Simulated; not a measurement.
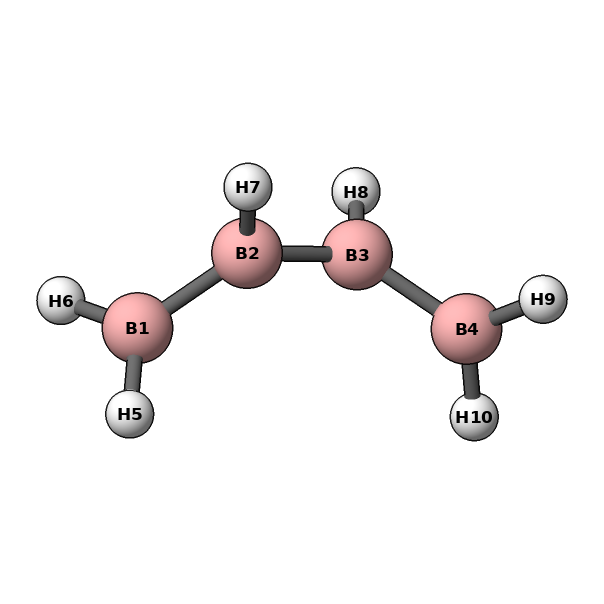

The questions are on Mulliken charges. The computed structure is the end point of a PBE0-D4/def2-TZVP optimisation. No frequency run is at hand to confirm it as a minimum. Method: RKS PBE0-D4/def2-TZVP.

List the Mulliken charges.

```tsv
atom	value (e)
B1	−0.10
B2	−0.04
B3	−0.04
B4	−0.10
H5	0.04
H6	0.04
H7	0.06
H8	0.06
H9	0.04
H10	0.04
```

Mulliken values depend strongly on the basis set and can even reverse the polarity of a bond.

Timing: a run of the PBE0-D4/def2-TZVP relaxation behind this (10 atoms in its input) needed 24 s of wall time on 2 threads of Arm Neoverse V2. The host was shared, so the time is rough. The program was a development build.
